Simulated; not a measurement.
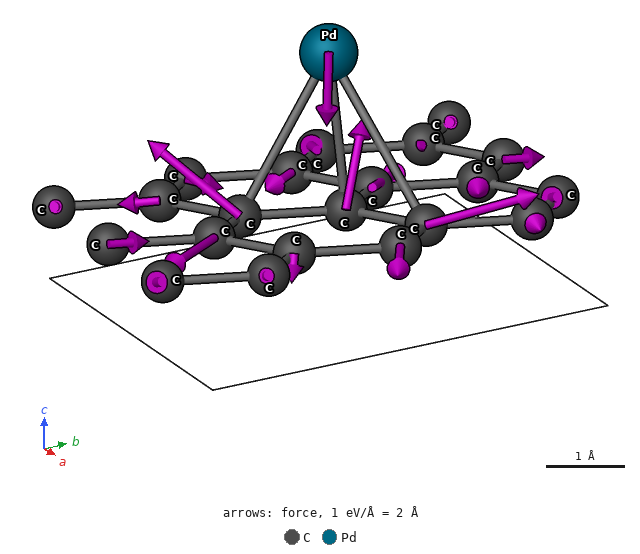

Starting geometry of a slab of composition PdC$_{18}$ with the computed forces as purple arrows. A ball-and-stick model of the cell of the calculation, outlined in the plane, without the vacuum (origin shifted), seen slightly off an axis.

It is Pd on graphene monolayer, set down by a guess. The run was meant to prepare an end point of a later path (adatom hop) calculation, from a guessed geometry; whether the relaxed structure still is that end point isn't judged here.

Theory: DFT PBE, scalar-relativistic, plane waves, PAW.

Input file:
```yaml
crystal:
  lattice:
    - [7.398, 0.0, 0.0]
    - [-3.699, 6.406856, 0.0]
    - [0.0, 0.0, 13.0]
  atoms:
    - { symbol: C, position: [0.0, 0.0, 0.0769231] }
    - { symbol: C, position: [0.2222222, 0.1111111, 0.0769231] }
    - { symbol: C, position: [0.0, 0.3333333, 0.0769231] }
    - { symbol: C, position: [0.2222222, 0.4444444, 0.0769231] }
    - { symbol: C, position: [0.0, 0.6666667, 0.0769231] }
    - { symbol: C, position: [0.2222222, 0.7777778, 0.0769231] }
    - { symbol: C, position: [0.3333333, 0.0, 0.0769231] }
    - { symbol: C, position: [0.5555556, 0.1111111, 0.0769231] }
    - { symbol: C, position: [0.3333333, 0.3333333, 0.0769231] }
    - { symbol: C, position: [0.5555556, 0.4444444, 0.0769231] }
    - { symbol: C, position: [0.3333333, 0.6666667, 0.0769231] }
    - { symbol: C, position: [0.5555556, 0.7777778, 0.0769231] }
    - { symbol: C, position: [0.6666667, 0.0, 0.0769231] }
    - { symbol: C, position: [0.8888889, 0.1111111, 0.0769231] }
    - { symbol: C, position: [0.6666667, 0.3333333, 0.0769231] }
    - { symbol: C, position: [0.8888889, 0.4444444, 0.0769231] }
    - { symbol: C, position: [0.6666667, 0.6666667, 0.0769231] }
    - { symbol: C, position: [0.8888889, 0.7777778, 0.0769231] }
    - { symbol: Pd, position: [0.6845155, 0.6158681, 0.2423077] }
basis:
  ecutwfc: 420.0
kpoints:
  mp_grid: { grid: [2, 2, 1] }
hamiltonian:
  xc: pbe
scf:
  occupations: { method: gaussian, width: 0.02 }
  lower_state_search: "off"
relax:
  f_tol: 0.03
  max_steps: 60
  adjacent_minimum: "off"
```

Command:
```bash
dft run input.yaml --threads 1 --pin off --max-ram 3072MiB --backend cpu --events-out ev --progress --plain --runs-dir out
```

Q: Is this structure relaxed? If not, where do the atoms go?

A: It isn't relaxed: the largest force vector, on C18, is 0.83 eV/Å. The final displacements have little in common with the starting forces (cosine between the two patterns 0.21). Pd19 moves most relative to the structure's centre: 0.48 Å within the plane. By element the largest moves are Pd 0.48 Å, C 0.14 Å. The cell stays as it was. Among the contacts that change: C18–Pd19 2.556 → 2.871 Å, C10–Pd19 2.435 → 2.164 Å, C17–Pd19 2.198 → 2.164 Å, C12–C13 1.424 → 1.407 Å. Among the angles between lasting bonds that change: C18–C17–Pd19 87.0° → 103.8°, C10–C17–Pd19 81.5° → 70.5°, C15–C10–Pd19 96.4° → 103.9°. After 9 geometry steps the energy has fallen by 0.148 eV per cell of the calculation. Largest force component: 0.7 eV/Å at the start, 0.022 eV/Å at the end.

Limits of the set-up: the periodic images lie only 7.4 Å apart, so the values are limited by the cell's size.

Run time: a run of the PBE relaxation behind this (19 atoms in its input) took 70 s of wall time on one thread of Intel Xeon Platinum 8175M (Skylake/Cascade Lake). The host was shared, and the program was a development build.
